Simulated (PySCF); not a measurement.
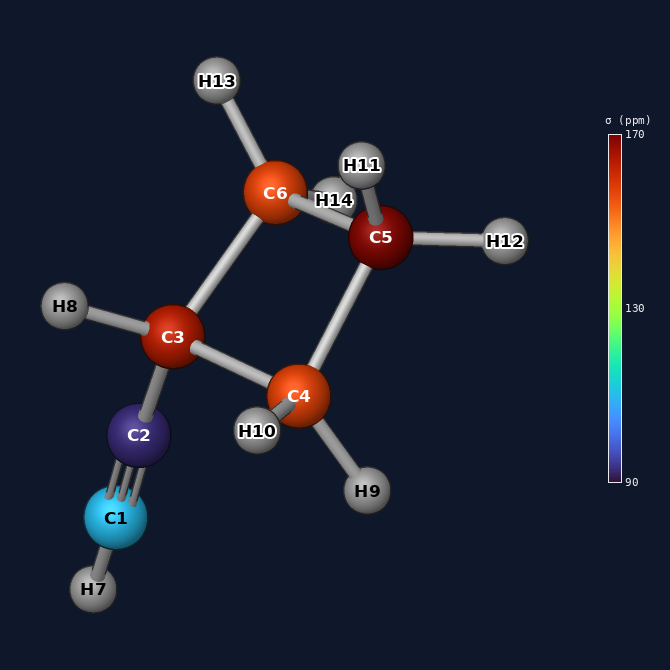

Atoms are coloured by their isotropic NMR shieldings (C only, the others grey). Computed geometry: GFN2-xTB optimisation. No frequency run is at hand to confirm it as a minimum. Method: GIAO PBE0/pcSseg-1 NMR shielding, non-relativistic, gas phase (PySCF 2.14.0).

### Which C atom is the most shielded (lowest chemical shift)?

C5 (169.0 ppm).

### Which C atom is the least shielded (highest chemical shift)?

C2 (93.0 ppm).

### How wide is the range of C shifts?

76.0 ppm.

Give the isotropic NMR shieldings of the C atoms atom by atom.

```csv
atom,σ (ppm)
C1,110.0
C2,93.0
C3,163.3
C4,157.0
C5,169.0
C6,157.0
```

Run time: the PBE0/pcSseg-1 NMR shielding run behind this (14 atoms in its input) needed 14 s (wall time) on one thread (processor not recorded).
